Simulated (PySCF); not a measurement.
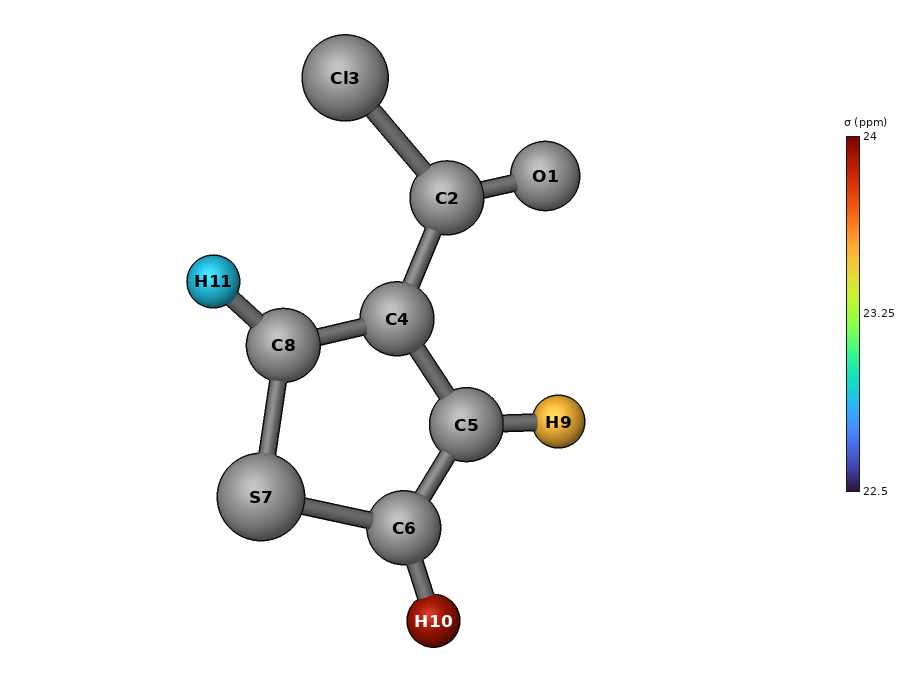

Atoms are coloured by their isotropic NMR shieldings (H only, the others grey). The computed structure is the end point of a PBE0-D3(BJ)/def2-SVP optimisation. No frequency run is at hand to confirm it as a minimum. Level of theory: GIAO PBE0/pcSseg-1 NMR shielding, non-relativistic, IEF-PCM cyclohexane (PySCF 2.14.0).

Give the isotropic NMR shieldings of the H atoms atom by atom.

```
atom  σ (ppm)
  H9    23.50
 H10    23.91
 H11    22.89
```

Timing: the PBE0/pcSseg-1 NMR shielding run behind this (11 atoms in its input) took 16 s on one thread of Arm Neoverse V1, with a peak memory of 1 GiB. The host was shared with other jobs, which can slow a run.
